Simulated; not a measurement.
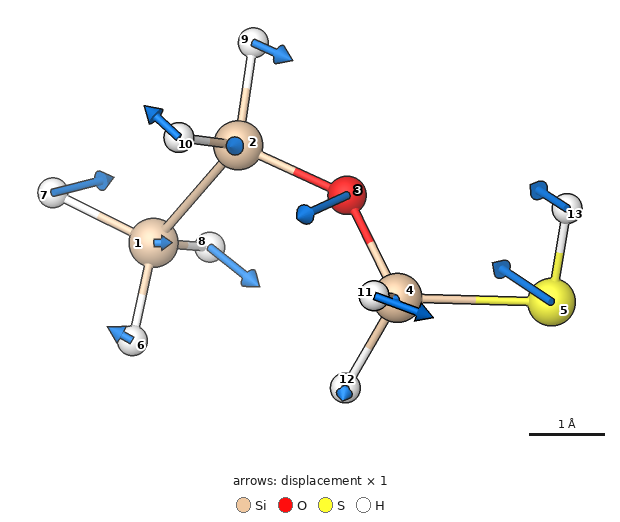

A relaxation of Si3H8SO (coarse preliminary run). The starting structure is drawn; blue arrows show the displacements, at their true length. The two geometries are superimposed by the best rigid fit.

A ball-and-stick model, seen at a tilt.

The start comes from a force field.

All numbers below come from RKS PBE-D4/def2-SVP.

Input
```yaml
crystal:
  periodic: [false, false, false]
  atoms:
    - {symbol: Si, position_ang: [-2.391800, -0.170100, 0.159500]}
    - {symbol: Si, position_ang: [-0.594200, 1.237200, -0.153100]}
    - {symbol: O, position_ang: [0.749600, 0.359600, -0.460900]}
    - {symbol: Si, position_ang: [1.829500, -0.717800, 0.327600]}
    - {symbol: S, position_ang: [3.105100, -1.543100, -1.129300]}
    - {symbol: H, position_ang: [-2.211900, -1.019100, 1.302600]}
    - {symbol: H, position_ang: [-3.630600, 0.688700, 0.425500]}
    - {symbol: H, position_ang: [-2.644500, -0.941700, -1.067600]}
    - {symbol: H, position_ang: [-0.809900, 2.180800, -1.252100]}
    - {symbol: H, position_ang: [-0.363300, 2.067000, 1.086500]}
    - {symbol: H, position_ang: [2.516400, -0.039700, 1.412600]}
    - {symbol: H, position_ang: [0.948300, -1.806600, 0.923500]}
    - {symbol: H, position_ang: [3.517800, -0.329900, -1.559900]}
basis:
  gaussian: {orbitals: def2-SVP}
hamiltonian: {xc: pbe, dispersion: d4}
relax: {f_tol: 0.03, max_steps: 200}
```

Launched with:
```bash
dft run in.yaml --threads 4 --pin off --events-out ev --progress --plain --max-ram 10444MiB
```

**Describe the change and its energy.**

The largest move after the best rigid fit is that of S5, 1.38 Å. Largest moves by element: S 1.38 Å, O 1.32 Å, H 1.06 Å, Si 0.34 Å. Near-neighbour distances that change, for instance: Si1–H6 1.435 → 1.507 Å, Si2–O3 1.634 → 1.693 Å, Si1–Si2 2.304 → 2.359 Å, Si4–S5 2.105 → 2.160 Å. Among the angles between lasting bonds that change: Si2–O3–Si4 140.1° → 133.2°, S5–Si4–H12 110.0° → 103.6°, O3–Si4–H12 105.3° → 111.3°. Among other motions, groups turn about O3–Si4 by about 130°, Si2–O3 by about 115°. Over 29 accepted moves (31 points after the start) the energy falls by 0.338 eV. The largest force component goes from 2.1 to 0.019 eV/Å. The line search rejected the trial steps at points 10, 29 of the run, counted from 0. The forces were under the threshold at step 6 (counted from 0), but the run went on from there.

Run time: the run behind this (13 atoms in its input) took 52 s of wall time on 4 threads of Arm Neoverse V1. The host was shared, so the time is rough. The program was a development build.
